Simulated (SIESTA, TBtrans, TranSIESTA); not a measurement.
# Green-function transport: 2 W atoms in a Ga chain, part 4 of 4

Wanted: T(E) and the current-voltage curve of 2 W atoms in a Ga chain. The current runs along the third cell vector; the first and last atoms are layers of the leads.

SIESTA 5.4.2, TranSIESTA 5.4.2 and TBtrans 5.4.2; PBEsol, numerical atomic orbitals (DZP), PseudoDojo norm-conserving files converted to PSML; Green functions with half-infinite leads (the session's first sound run).

So far, transmission at the Fermi level: step 4 (transmission at zero bias) 2.90; step 6 (bias 0.1 V) 2.88; step 8 (bias 0.2 V) 2.81; step 10 (bias 0.4 V) 2.37; step 11 (bias 0.7 V) 0.983.

## Step 13: Self-consistent junction under bias, case bias reversed, bias -0.1 V

This step: PBEsol, numerical atomic orbitals (DZP), PseudoDojo norm-conserving files converted to PSML; open system by non-equilibrium Green functions (TranSIESTA 5.4.2).

The bias is reversed, starting again from a zero-bias density: -0.1 V.

Input file DEV.fdf:

```
SystemLabel DEV
NumberOfAtoms 12
NumberOfSpecies 2
%block ChemicalSpeciesLabel
  1 31 Ga
  2 74 W
%endblock ChemicalSpeciesLabel
LatticeConstant 1.0 Ang
%block LatticeVectors
  9.000000 0.000000 0.000000
  0.000000 9.000000 0.000000
  0.000000 0.000000 29.901000
%endblock LatticeVectors
AtomicCoordinatesFormat Ang
%block AtomicCoordinatesAndAtomicSpecies
  4.500000 4.500000 1.275000 1
  4.500000 4.500000 3.825000 1
  4.500000 4.500000 6.375000 1
  4.500000 4.500000 8.925000 1
  4.500000 4.500000 11.475000 1
  4.500000 4.500000 13.825500 2
  4.500000 4.500000 16.075500 2
  4.500000 4.500000 18.426000 1
  4.500000 4.500000 20.976000 1
  4.500000 4.500000 23.526000 1
  4.500000 4.500000 26.076000 1
  4.500000 4.500000 28.626000 1
%endblock AtomicCoordinatesAndAtomicSpecies
XC.Functional GGA
XC.Authors PBEsol
PAO.BasisSize DZP
PAO.EnergyShift 0.01 Ry
PAO.SplitNorm 0.15
Mesh.Cutoff 300 Ry
ElectronicTemperature 300 K
Spin non-polarized
MaxSCFIterations 120
SCF.MustConverge true
SCF.DM.Tolerance 0.002
SCF.H.Tolerance 0.03 eV
TS.SCF.DM.Tolerance 0.0001
TS.SCF.H.Tolerance 3.675e-04 Ry
SCF.Mixer.Method Pulay
SCF.Mixer.Weight 0.1
SCF.Mixer.History 4
WriteMullikenPop 1
%block kgrid.MonkhorstPack
  1 0 0 0.0
  0 1 0 0.0
  0 0 6 0.0
%endblock kgrid.MonkhorstPack
%block TS.Elecs
  Left
  Right
%endblock TS.Elecs
%block TS.Elec.Left
  HS ELEC.TSHS
  DM-init bulk
  chemical-potential Left
  semi-inf-direction -A3
  electrode-position 1
  bulk true
  Eta 0.0001 eV
  Out-of-core true
  tbt.Out-of-core false
%endblock TS.Elec.Left
%block TS.Elec.Right
  HS ELEC.TSHS
  DM-init bulk
  chemical-potential Right
  semi-inf-direction +A3
  electrode-position end -1
  bulk true
  Eta 0.0001 eV
  Out-of-core true
  tbt.Out-of-core false
%endblock TS.Elec.Right
%block TS.ChemPots
  Left
  Right
%endblock TS.ChemPots
%block TS.ChemPot.Left
  mu V/2
  contour.eq
    begin
      C-Left
      T-Left
    end
%endblock TS.ChemPot.Left
%block TS.Contour.C-Left
  part circle
  from -100.0 eV + V/2 to -10 kT + V/2
  points 40
  method g-legendre
%endblock TS.Contour.C-Left
%block TS.Contour.T-Left
  part tail
  from prev to inf
  points 10
  method g-fermi
%endblock TS.Contour.T-Left
%block TS.ChemPot.Right
  mu -V/2
  contour.eq
    begin
      C-Right
      T-Right
    end
%endblock TS.ChemPot.Right
%block TS.Contour.C-Right
  part circle
  from -100.0 eV - V/2 to -10 kT - V/2
  points 40
  method g-legendre
%endblock TS.Contour.C-Right
%block TS.Contour.T-Right
  part tail
  from prev to inf
  points 10
  method g-fermi
%endblock TS.Contour.T-Right
TS.Elecs.Neglect.Principal true
TS.Contours.Eq.Pole 2.5 eV
%block TS.Contours.nEq
  neq
%endblock TS.Contours.nEq
%block TS.Contour.nEq.neq
  part line
  from -|V|/2 - 5 kT to |V|/2 + 5 kT
  delta 0.02 eV
  method mid-rule
%endblock TS.Contour.nEq.neq
SaveElectrostaticPotential true
DM.UseSaveDM true
SolutionMethod transiesta
TS.Voltage -0.1 eV
TS.SCF.dQ.Converge false
TS.Contours.nEq.Eta 0.005 eV
```

Launch:

```bash
$ OMP_NUM_THREADS=1 mpirun -n 4 siesta DEV.fdf > reverse.scf-0.1.out
```

What it wrote:

```text
[...]
initatomlists: Number of atoms, orbitals, and projectors:     12   218   244
siesta: k-grid: Number of k-points = 4
ts: Voltage                                         =   -0.1000 Volts
Attempting to read DM, EDM from TSDE file... Succeeded...
InitMesh: MESH = 96 x 96 x 320 = 2949120
[...]
iscf     Eharris(eV)        E_KS(eV)     FreeEng(eV)     dDmax    Ef(eV) dHmax(eV)
[...]
ts-scf:   14   -28879.236463   -28879.240681   -28879.240681  0.000205 -3.780080  0.009344
ts-q:    79.185    38.178     0.824    38.178     0.805 -0.754E-02
[...]
ts-q:    79.184    38.178     0.824    38.178     0.806 -0.793E-02
ts-scf:   17   -28879.238096   -28879.238383   -28879.238383  0.000073 -3.780080  0.003493
[...]
SCF Convergence by DM+H criterion
max |DM_out - DM_in|         :     0.0000733423
max |H_out - H_in|      (eV) :     0.0034926719
     Q(TS) - Q(dev)          :    -0.0079280280
SCF cycle converged after 17 iterations
Total charge                  [Q]  :    157.99207
Excess charge                [dQ]  : -7.92803E-03
siesta:         Total =  -24858.723064
siesta:         Fermi =      -3.780080
dhscf: Vacuum level (max, mean) =    0.049806    0.002066 eV
Job completed
```

Wall time 23 s (4 MPI ranks of Arm Neoverse V1, shared host); peak memory 1.1 GiB.

The potential energy less that at 0 V, bias -0.1 V oscillates, so the rows of the table below give means over windows of 2 Å about each position, cut where the curve ends. Its maxima inside the range that stand out by 2 % of the span (Å: eV): 4.1: -0.0409, 9.3: 0.00763, 12.3: 0.00810, 15.0: -0.0110, 18.5: 0.0146, 23.3: 0.0568. Its minima: 6.6: -0.0563, 10.7: 8.0e-5, 13.9: -0.0350, 16.1: -0.0436, 20.7: -0.0240, 25.6: 0.0396.

Electrostatic, mean over the points within 1.5 Å of the atoms' projections. Table of potential energy less that at 0 V, bias -0.1 V by z; means over each step:

| z (Å) | potential energy less that at 0 V, bias -0.1 V (eV) |
| --- | --- |
| 0 | -0.0485 |
| 2 | -0.0444 |
| 4 | -0.0414 |
| 6 | -0.0498 |
| 8 | -0.0220 |
| 10 | 0.00396 |
| 12 | 0.00513 |
| 14 | -0.0199 |
| 16 | -0.0248 |
| 18 | 0.00981 |
| 20 | -0.0113 |
| 22 | 0.0132 |
| 24 | 0.0488 |
| 26 | 0.0402 |
| 28 | 0.0445 |

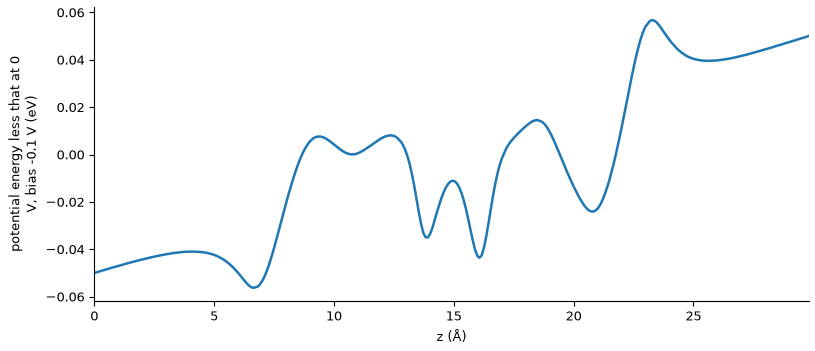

Potential energy less that at 0 V, bias -0.1 V, plotted against z.

The open region is not held to a fixed charge; it ends 0.0079 electron under neutrality, which is small. Over a third of the bias falls in the electrode layers or within 2 Å of them; a longer scattering region was not tried.

## Step 14: Transmission and current under bias, case bias reversed, bias -0.1 V

This step: PBEsol, numerical atomic orbitals (DZP), PseudoDojo norm-conserving files converted to PSML; open system by non-equilibrium Green functions (TBtrans 5.4.2).

Input file TBT.fdf:

```
TS.Voltage -0.1 eV
%block TBT.k
  1 0 0 0.0
  0 1 0 0.0
  0 0 1 0.0
%endblock TBT.k
%block TBT.Contour.line
  from -2.0125 eV to 2.0125 eV
  delta 0.025 eV
  method mid-rule
%endblock TBT.Contour.line
TBT.T.Bulk true
TBT.DOS.Gf true
TBT.T.Eig 3
TBT.Elecs.Eta 0.0001 eV
TBT.DOS.A true
TBT.Current.Orb true
%include DEV.fdf
```

Launch:

```bash
$ OMP_NUM_THREADS=1 mpirun -n 4 tbtrans TBT.fdf > reverse.tbt-0.1.out
```

What it wrote:

```text
[set-up: chosen lines alone; mixer, timer, moment and ruler lines and repeats of a warning are left out throughout]
                           *  WELCOME TO TBtrans  *
reinit: Reading from file TBT.fdf
reinit: System Label: DEV
tbt: Number of transport k-points = 1
tbt: Electronic temperature (reference)             =  300.0000 K
tbt: Voltage                                        =   -0.1000 Volts
tbt:           >> Electrodes <<
tbt: >> Left
tbt:   Chemical shift                               =   -0.050000 eV
tbt:   Electronic temperature                       =  300.000000 K
[...]
Overlap          :  S(52,124)|@R=2 =   0.00
 Right principal cell is extending out with 64 elements:
    Atom 1 connects with atom 3
    Orbital 16 connects with orbital 52
    Hamiltonian value: |H(16,214)|@R=-2 =  0.933E-12 eV
    Overlap          :  S(16,214)|@R=-2 =   0.00
Region (6): [A]-device
  [ 4 -- 9 ]
  [ 1 -- 3 ]
  [ 4 -- 6 ]
  [ 10 -- 12 ]
  [ 7 -- 9 ]
Region (2): [TRI] device region
tbt: [memory] sum of electrode and sparse: 1.102 MB
tbt: Estimated file size of DEV.TBT.nc: 6.051 MB
[...]
Currents (ensure entire Fermi function window):
Left -> Right, V [V] / I [A]: -.100000     V / -.111260E-04 A
Left -> Right, V [V] / P [W]: -.100000     V / -.562040E-06 W
```

Run time: 1.7 s. Hardware: 4 MPI ranks; peak memory 0.21 GiB.

One spin; bias -0.1 V; set to 0 where a lead has no channel. Transmission against energy, zero at the mean Fermi level:

| energy (eV) | transmission |
| --- | --- |
| -2.0000 | 0.755 |
| -1.7500 | 0.823 |
| -1.5750 | 0.933 |
| -1.5000 | 0 |
| -1.2500 | 0.718 |
| -1.0000 | 0.824 |
| -0.7500 | 0.877 |
| -0.5000 | 0.916 |
| -0.2500 | 0.949 |
| 0.0000 | 2.88 |
| 0.2500 | 2.92 |
| 0.5000 | 2.95 |
| 0.7500 | 2.98 |
| 1.0000 | 2.25 |
| 1.2500 | 2.59 |
| 1.5000 | 2.39 |
| 1.7500 | 2.06 |
| 2.0000 | 1.73 |

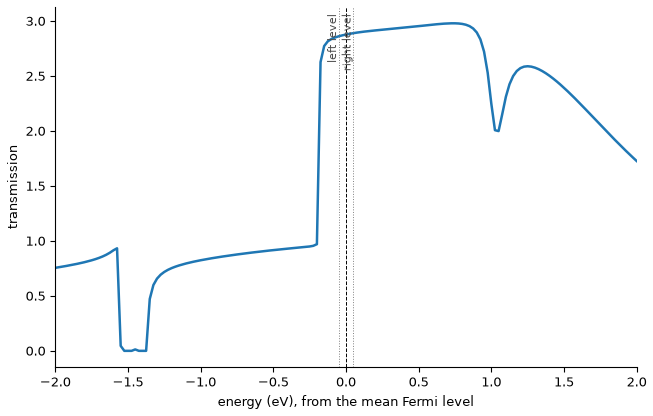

Transmission, plotted against energy.

The current is -22.3 μA for both spins, so I/V is 2.87 G0. TBtrans prints one spin, half of that. By hand: Landauer's sum over the window from -0.05 to 0.05 eV: T at five even points is 2.86, 2.87, 2.88, 2.88, 2.89, Simpson's rule gives a mean of 2.88, and I ≈ 77.48 µS × 2.88 × -0.1 V = -22.3 μA, with sharp Fermi edges.

## Step 15: Transmission and current under bias, case bias reversed, bias -0.2 V

The self-consistent run for this step, of the same form as before, is left out; it ended after 25 cycles with 0.015 electron out of balance.

TBT.fdf, as its differences from that of step 14:

```diff
@@ -1,2 +1,2 @@
-TS.Voltage -0.1 eV
+TS.Voltage -0.2 eV
 %block TBT.k
```

Launch:

```bash
$ OMP_NUM_THREADS=1 mpirun -n 4 tbtrans TBT.fdf > reverse.tbt-0.2.out
```

What it wrote:

```text
[set-up: chosen lines alone; mixer, timer, moment and ruler lines and repeats of a warning are left out throughout]
                           *  WELCOME TO TBtrans  *
reinit: Reading from file TBT.fdf
reinit: System Label: DEV
tbt: Number of transport k-points = 1
tbt: Electronic temperature (reference)             =  300.0000 K
tbt: Voltage                                        =   -0.2000 Volts
tbt:           >> Electrodes <<
tbt: >> Left
tbt:   Chemical shift                               =   -0.100000 eV
tbt:   Electronic temperature                       =  300.000000 K
[...]
Overlap          :  S(52,124)|@R=2 =   0.00
 Right principal cell is extending out with 64 elements:
    Atom 1 connects with atom 3
    Orbital 16 connects with orbital 52
    Hamiltonian value: |H(16,214)|@R=-2 =  0.933E-12 eV
    Overlap          :  S(16,214)|@R=-2 =   0.00
Region (6): [A]-device
  [ 4 -- 9 ]
  [ 1 -- 3 ]
  [ 4 -- 6 ]
  [ 10 -- 12 ]
  [ 7 -- 9 ]
Region (2): [TRI] device region
tbt: [memory] sum of electrode and sparse: 1.102 MB
tbt: Estimated file size of DEV.TBT.nc: 6.051 MB
[...]
Currents (ensure entire Fermi function window):
Left -> Right, V [V] / I [A]: -.200000     V / -.211879E-04 A
Left -> Right, V [V] / P [W]: -.200000     V / -.223556E-05 W
```

Run time: 1.6 s. Hardware: 4 MPI ranks; peak memory 0.21 GiB.

One spin; bias -0.2 V; set to 0 where a lead has no channel. Transmission against energy, zero at the mean Fermi level:

| energy (eV) | transmission |
| --- | --- |
| -2.0000 | 0.762 |
| -1.7500 | 0.837 |
| -1.6250 | 0.918 |
| -1.5000 | 0.528 |
| -1.4250 | 0.735 |
| -1.2500 | 0.700 |
| -1.0000 | 0.830 |
| -0.7500 | 0.882 |
| -0.5000 | 0.920 |
| -0.2500 | 0.951 |
| 0.0000 | 2.81 |
| 0.2500 | 2.94 |
| 0.5000 | 2.96 |
| 0.7000 | 2.97 |
| 0.7500 | 2.97 |
| 1.0000 | 1.99 |
| 1.2500 | 2.62 |
| 1.5000 | 2.40 |
| 1.7500 | 2.04 |
| 2.0000 | 1.70 |

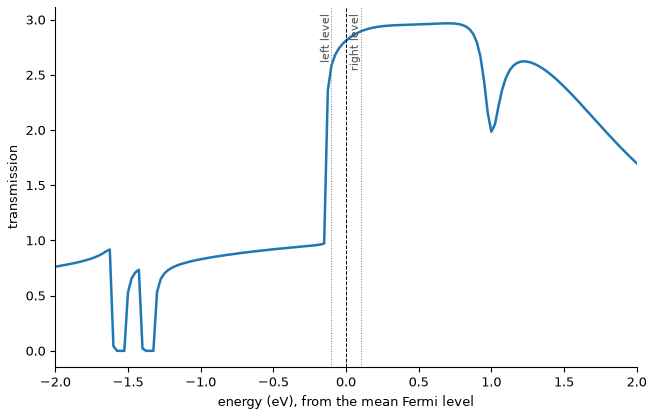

Transmission, plotted against energy.

The current is -42.4 μA for both spins, so I/V is 2.73 G0. TBtrans prints one spin, half of that.

## Step 16: The open system under bias, case bias reversed, bias -0.4 V

This step: PBEsol, numerical atomic orbitals (DZP), PseudoDojo norm-conserving files converted to PSML; open system by non-equilibrium Green functions (TranSIESTA 5.4.2).

The bias moves on to -0.4 V from the last converged density.

DEV.fdf, as its differences from that of step 13:

```diff
@@ -135,3 +135,3 @@
 SolutionMethod transiesta
-TS.Voltage -0.1 eV
+TS.Voltage -0.4 eV
 TS.SCF.dQ.Converge false
```

Launch:

```bash
$ OMP_NUM_THREADS=1 mpirun -n 4 siesta DEV.fdf > reverse.scf-0.4.out
```

What it wrote:

```text
[...]
initatomlists: Number of atoms, orbitals, and projectors:     12   218   244
siesta: k-grid: Number of k-points = 4
ts: Voltage                                         =   -0.4000 Volts
Attempting to read DM, EDM from TSDE file... Succeeded...
InitMesh: MESH = 96 x 96 x 320 = 2949120
[...]
iscf     Eharris(eV)        E_KS(eV)     FreeEng(eV)     dDmax    Ef(eV) dHmax(eV)
[...]
ts-scf:   50   -28879.102470   -28879.107063   -28879.107063  0.000310 -3.780080  0.009210
ts-q:    79.217    38.178     0.818    38.178     0.741 -0.467E-01
[...]
ts-q:    79.217    38.178     0.818    38.178     0.741 -0.470E-01
ts-scf:   53   -28879.103639   -28879.106216   -28879.106216  0.000074 -3.780080  0.003547
[...]
SCF Convergence by DM+H criterion
max |DM_out - DM_in|         :     0.0000742585
max |H_out - H_in|      (eV) :     0.0035465831
     Q(TS) - Q(dev)          :    -0.0470331507
SCF cycle converged after 53 iterations
Total charge                  [Q]  :    157.95297
Excess charge                [dQ]  : -4.70332E-02
siesta:         Total =  -24858.590898
siesta:         Fermi =      -3.780080
dhscf: Vacuum level (max, mean) =    0.186274   -0.060336 eV
Job completed
```

Elapsed: 60 s, on 4 MPI ranks; peak memory 1.2 GiB.

The potential energy less that at 0 V, bias -0.4 V oscillates, so the rows of the table below give means over windows of 2 Å about each position, cut where the curve ends. Its maxima inside the range that stand out by 2 % of the span (Å: eV): 3.6: -0.166, 12.1: -0.0319, 15.0: -0.0924, 17.6: -0.0523, 23.4: 0.224. Its minima: 6.8: -0.221, 13.8: -0.218, 16.1: -0.232, 20.8: -0.334, 25.4: 0.132.

Electrostatic, mean over the points within 1.5 Å of the atoms' projections. Potential energy less that at 0 V, bias -0.4 V against z; means over each step:

| z (Å) | potential energy less that at 0 V, bias -0.4 V (eV) |
| --- | --- |
| 0 | -0.192 |
| 2 | -0.175 |
| 4 | -0.169 |
| 6 | -0.200 |
| 8 | -0.157 |
| 10 | -0.0710 |
| 12 | -0.0422 |
| 14 | -0.151 |
| 16 | -0.156 |
| 18 | -0.0635 |
| 20 | -0.238 |
| 22 | -0.0791 |
| 24 | 0.181 |
| 26 | 0.137 |
| 28 | 0.168 |

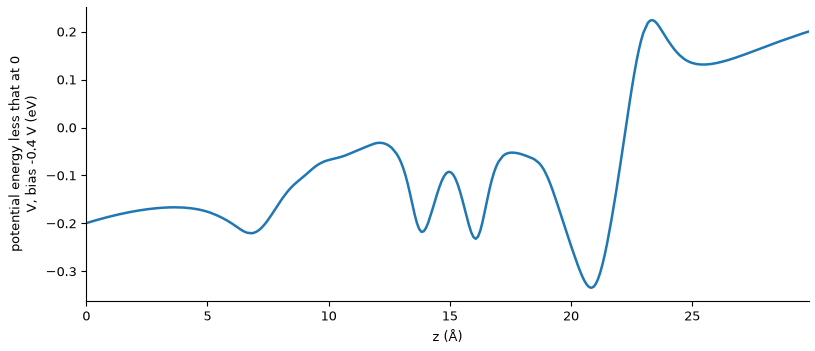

Potential energy less that at 0 V, bias -0.4 V against z.

The open region is not held to a fixed charge; it ends 0.047 electron under neutrality, which can shift levels. The potential overshoots the leads' levels inside the junction.

## Step 17: Transmission and current under bias, case bias reversed, bias -0.4 V

This step: PBEsol, numerical atomic orbitals (DZP), PseudoDojo norm-conserving files converted to PSML; open system by non-equilibrium Green functions (TBtrans 5.4.2).

TBT.fdf, as its differences from that of step 15:

```diff
@@ -1,2 +1,2 @@
-TS.Voltage -0.2 eV
+TS.Voltage -0.4 eV
 %block TBT.k
```

Launch:

```bash
$ OMP_NUM_THREADS=1 mpirun -n 4 tbtrans TBT.fdf > reverse.tbt-0.4.out
```

What it wrote:

```text
[set-up: chosen lines alone; mixer, timer, moment and ruler lines and repeats of a warning are left out throughout]
                           *  WELCOME TO TBtrans  *
reinit: Reading from file TBT.fdf
reinit: System Label: DEV
tbt: Number of transport k-points = 1
tbt: Electronic temperature (reference)             =  300.0000 K
tbt: Voltage                                        =   -0.4000 Volts
tbt:           >> Electrodes <<
tbt: >> Left
tbt:   Chemical shift                               =   -0.200000 eV
tbt:   Electronic temperature                       =  300.000000 K
[...]
Overlap          :  S(52,124)|@R=2 =   0.00
 Right principal cell is extending out with 64 elements:
    Atom 1 connects with atom 3
    Orbital 16 connects with orbital 52
    Hamiltonian value: |H(16,214)|@R=-2 =  0.933E-12 eV
    Overlap          :  S(16,214)|@R=-2 =   0.00
Region (6): [A]-device
  [ 4 -- 9 ]
  [ 1 -- 3 ]
  [ 4 -- 6 ]
  [ 10 -- 12 ]
  [ 7 -- 9 ]
Region (2): [TRI] device region
tbt: [memory] sum of electrode and sparse: 1.102 MB
tbt: Estimated file size of DEV.TBT.nc: 6.051 MB
[...]
Currents (ensure entire Fermi function window):
Left -> Right, V [V] / I [A]: -.400000     V / -.308955E-04 A
Left -> Right, V [V] / P [W]: -.400000     V / -.772583E-05 W
```

It took 1.6 s on 4 MPI ranks; peak memory 0.21 GiB.

One spin; bias -0.4 V; set to 0 where a lead has no channel. The transmission by energy, zero at the mean Fermi level:

| energy (eV) | transmission |
| --- | --- |
| -2.000 | 0.781 |
| -1.800 | 0.854 |
| -1.725 | 0.909 |
| -1.600 | 0.507 |
| -1.400 | 0.767 |
| -1.375 | 0.769 |
| -1.200 | 0.635 |
| -1.000 | 0.850 |
| -0.800 | 0.888 |
| -0.600 | 0.918 |
| -0.400 | 0.942 |
| -0.200 | 0.963 |
| 0.000 | 2.37 |
| 0.200 | 2.97 |
| 0.275 | 2.99 |
| 0.400 | 2.96 |
| 0.600 | 2.93 |
| 0.800 | 2.81 |
| 1.000 | 2.45 |
| 1.150 | 2.68 |
| 1.200 | 2.67 |
| 1.400 | 2.48 |
| 1.600 | 2.16 |
| 1.800 | 1.84 |
| 2.000 | 1.56 |

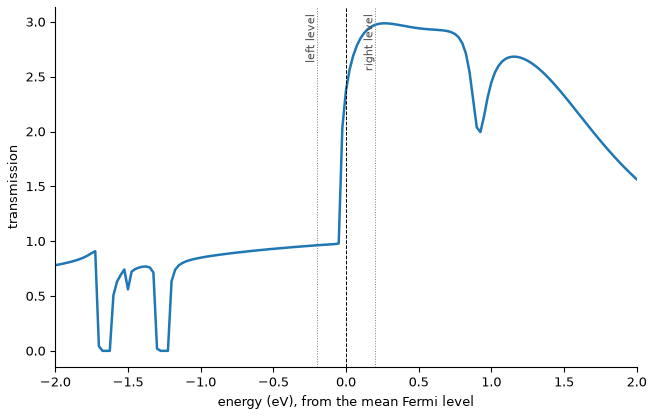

Transmission against energy.

The current is -61.8 μA for both spins, so I/V is 1.99 G0. TBtrans prints one spin, half of that. It rests on the potential of the step before, which overshoots the leads' levels, so it shares that doubt.

## Step 18: Comparing the runs

Results by setting:

| bias (V) | current (A, both spins) |
| --- | --- |
| -0.4 | -6.18e-5 |
| -0.2 | -4.24e-5 |
| -0.1 | -2.23e-5 |
| 0.1 | 2.23e-5 |
| 0.2 | 4.24e-5 |
| 0.4 | 6.18e-5 |
| 0.7 | 8.38e-5 |

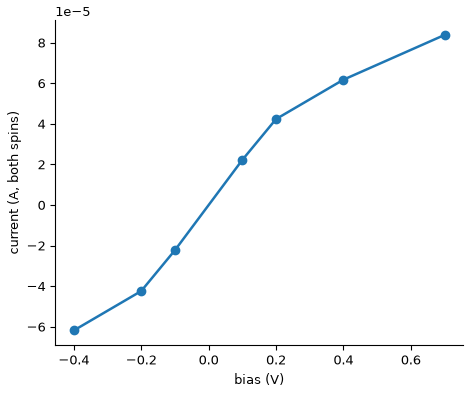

The series as plots.

The runs together. Transmission against energy, zero at the mean Fermi level:

| energy (eV) | -0.4 = 0.4 | -0.2 = 0.2 | -0.1 | 0.7 |
| --- | --- | --- | --- | --- |
| -2.000 | 0.781 | 0.762 | 0.755 | 0.821 |
| -1.725 | 0.909 | 0.849 | 0.834 | 0.616 |
| -1.575 | 0.632 | 0 | 0.933 | 0.743 |
| -1.500 | 0.561 | 0.528 | 0 | 0.771 |
| -1.375 | 0.769 | 0 | 0 | 0.795 |
| -1.000 | 0.850 | 0.830 | 0.824 | 0.877 |
| -0.500 | 0.930 | 0.920 | 0.916 | 0.945 |
| 0.000 | 2.37 | 2.81 | 2.88 | 0.983 |
| 0.275 | 2.99 | 2.94 | 2.92 | 2.77 |
| 0.500 | 2.94 | 2.96 | 2.95 | 2.79 |
| 0.700 | 2.92 | 2.97 | 2.98 | 2.52 |
| 0.725 | 2.91 | 2.97 | 2.98 | 2.30 |
| 1.000 | 2.45 | 1.99 | 2.25 | 2.73 |
| 1.150 | 2.68 | 2.58 | 2.50 | 2.67 |
| 1.225 | 2.66 | 2.62 | 2.59 | 2.57 |
| 1.500 | 2.33 | 2.40 | 2.39 | 2.08 |
| 2.000 | 1.56 | 1.70 | 1.73 | 1.36 |

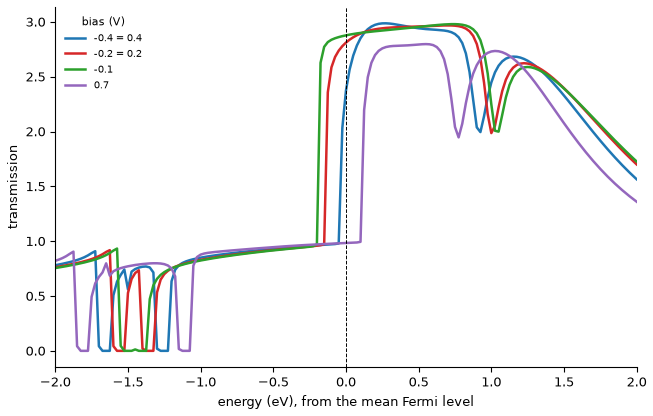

Transmission against energy.

## Step 19: The I-V curve, case bias reversed

This step: PBEsol, numerical atomic orbitals (DZP), PseudoDojo norm-conserving files converted to PSML; open system by non-equilibrium Green functions (SIESTA post-processed).

Table of current through one cell, both spins by bias:

| bias (V) | self-consistent (μA) | from the zero-bias transmission (μA) |
| --- | --- | --- |
| 0.000 | 0 | 0 |
| -0.100 | -22.3 | -22.4 |
| -0.200 | -42.4 | -44.9 |
| -0.400 | -61.8 | -88.8 |

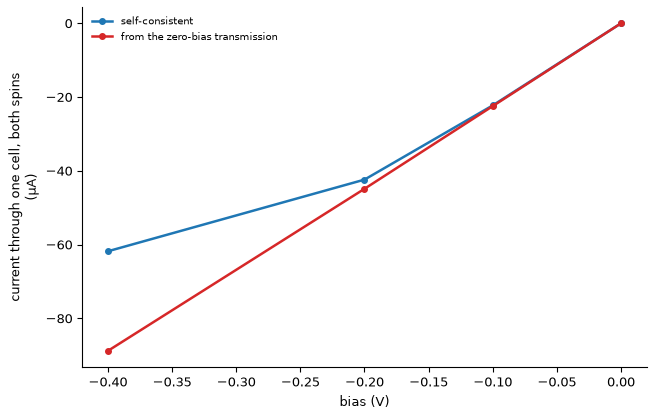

Current through one cell, both spins against bias.

## Step 20: Results

```json
{
 "conductance, first run": "2.90 G₀",
 "current at 0.7 V, first run": "83.8 μA",
 "current at -0.4 V, bias reversed": "-61.8 μA"
}
```

**Reading.** The junction conducts 2.90 G0 at zero bias and carries 83.8 μA at 0.7 V. At ±0.4 V the two polarities carry the same current, as the symmetry of the junction demands. The junction passes 97 % of what the lead's channels allow, close to ballistic. At 0.7 V the self-consistent current is 0.60 times what the zero-bias transmission gives. Under bias the potential overshoots the leads' levels inside the junction. The geometry stands as built, unrelaxed; at zero bias the first case bears forces up to 5.8 eV/Å on atoms away from the electrode layers. No spin polarisation was allowed, although thin structures of W can carry moments. The leads are evenly spaced chains of single atoms, an idealisation: real ones can dimerise or buckle, and some carry moments. Spin-orbit coupling is left out. Of the session's 27 records, 10 are not shown: repeated electrode runs and relaxations, cycles of the same form as earlier ones, some side tests of settings, or summaries that rest on unsound runs.

[Logs are printed without paths, hosts, clocks, repeated set-up lines and the standing remarks that a program may print on its own settings, such as how far it seeks lower states.]

[Hosts, paths, dates, database ids (printed as entryN), source tags and the programs' standing remarks are cut or masked in the printed files.]

[The hand estimate by Mott's formula is printed only where it lies within 25 % of the full integral.]
